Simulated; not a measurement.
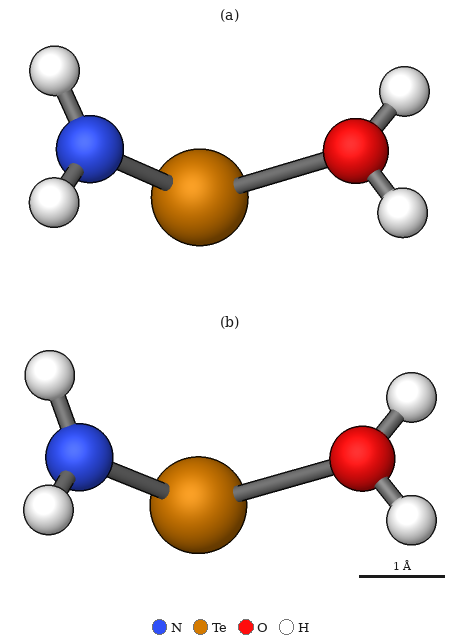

The structure of NH$_{4}$TeO (charge +1) before (top) and after (bottom) a relaxation, at one scale.

A ball-and-stick model, seen at a tilt.

The run was meant to prepare an end point of a later path (torsion) calculation, from a guessed geometry; whether the relaxed structure still is that end point isn't judged here.

All numbers below come from RKS BLYP/def2-SVP.

Input file:
```yaml
crystal:
  periodic: [false, false, false]
  atoms:
    - { symbol: "N", position_ang: [-1.40309, -0.21753, -0.68415] }
    - { symbol: Te, position_ang: [-0.59208, 1.07795, 0.46358] }
    - { symbol: O, position_ang: [1.45096, 0.04586, 0.59809] }
    - { symbol: H, position_ang: [-1.42728, -0.11969, -1.69368] }
    - { symbol: H, position_ang: [-1.95496, -0.9938, -0.33464] }
    - { symbol: H, position_ang: [2.20465, 0.49578, 0.18321] }
    - { symbol: H, position_ang: [1.72179, -0.28857, 1.46758] }
total_charge: 1
basis:
  gaussian: { orbitals: def2-SVP }
hamiltonian:
  xc: blyp
relax:
  f_tol: 0.015
  max_steps: 40
```

Run as
```bash
dft run input.yaml --threads 1 --pin off --max-ram 2048MiB --backend cpu --events-out ev --progress --plain --runs-dir out
```

### Summarise the run.

The atom that moves furthest after the best rigid fit is N1 (0.13 Å). Largest moves by element: N 0.13 Å, H 0.11 Å, O 0.08 Å, Te 0.02 Å. Some distances before and after: Te2–O3 2.293 → 2.365 Å, N1–Te2 1.911 → 1.963 Å, N1–H4 1.015 → 1.029 Å, O3–H6 0.971 → 0.984 Å. Bond angles that change, for instance: N1–Te2–O3 96.2° → 100.7°. Over 5 accepted moves (7 points after the start) the energy falls by 2.01 kcal/mol. The largest force component goes from 1.1 to 0.014 eV/Å. The line search rejected the trial steps at points 2, 6 of the run, counted from 0.

The BLYP/def2-SVP relaxation behind this (7 atoms in its input) needed 19 s of wall time on one thread of Arm Neoverse V1, with a peak memory of 0.13 GiB. The host was shared, so the time is rough. The program was a development build.
